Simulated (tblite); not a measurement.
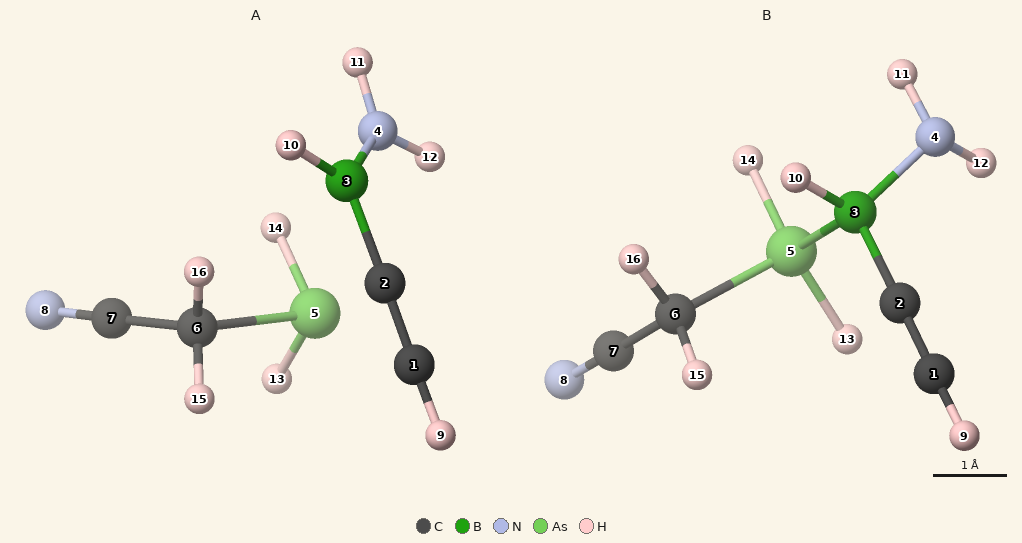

Two geometries of C4H8AsBN2, drawn at one scale. One is the start of a relaxation, the other its converged end. Style: ball-and-stick. Shown at a tilt.

The calculation used tblite, GFN2-xTB geometry optimisation, gas phase. 

**Which of the two is the end point?**

Structure A is the relaxed one. H13 moves most after the best rigid fit: 1.38 Å. Largest moves by element: H 1.38 Å, As 1.09 Å, N 1.02 Å, B 0.93 Å, C 0.50 Å. Near-neighbour distances that change, for instance: B3–As5 2.047 → 3.612 Å, C2–As5 2.971 → 3.475 Å, B3–N4 1.529 → 1.385 Å, As5–H13 1.558 → 1.503 Å. Bonds break: B3–As5 (2.05 → 3.61 Å). Bond angles that change, for instance: H13–As5–H14 129.7° → 89.0°, B3–N4–H11 107.7° → 123.8°, B3–N4–H12 108.3° → 122.4°. After 200 geometry steps the energy has fallen by 231.6 kJ/mol.

The GFN2-xTB geometry optimisation behind this (16 atoms in its input) took 1.4 s of wall time on one thread of Arm Neoverse V1, with a peak memory of 0.18 GiB. The host was shared, so the time is rough.
